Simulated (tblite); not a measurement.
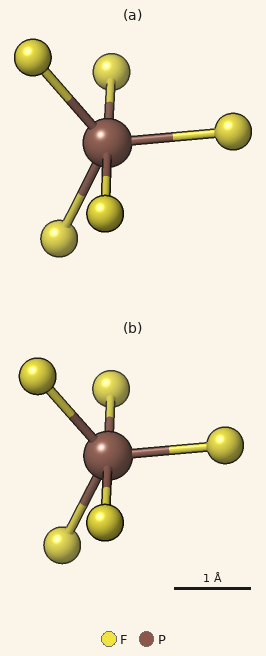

The structure of PF5 before (top) and after (bottom) a relaxation, at one scale.

The picture is a ball-and-stick view, seen from a free direction.

The calculation used GFN2-xTB geometry optimisation, gas phase (tblite). 

What changed between the two?

Answer. The energy falls by 0.698 eV in 8 geometry steps. The largest moves after the best rigid fit, 0.11 Å, are those of F atoms. Largest moves by element: F 0.11 Å, P 0.01 Å. Among the contacts that change: F–P 1.675 → 1.559 Å, F–P 1.686 → 1.589 Å.

Run time: the GFN2-xTB geometry optimisation behind this (6 atoms in its input) needed 0.03 s on one thread of Arm Neoverse V2, with a peak memory of 0.18 GiB. The host was shared, so the time is rough.
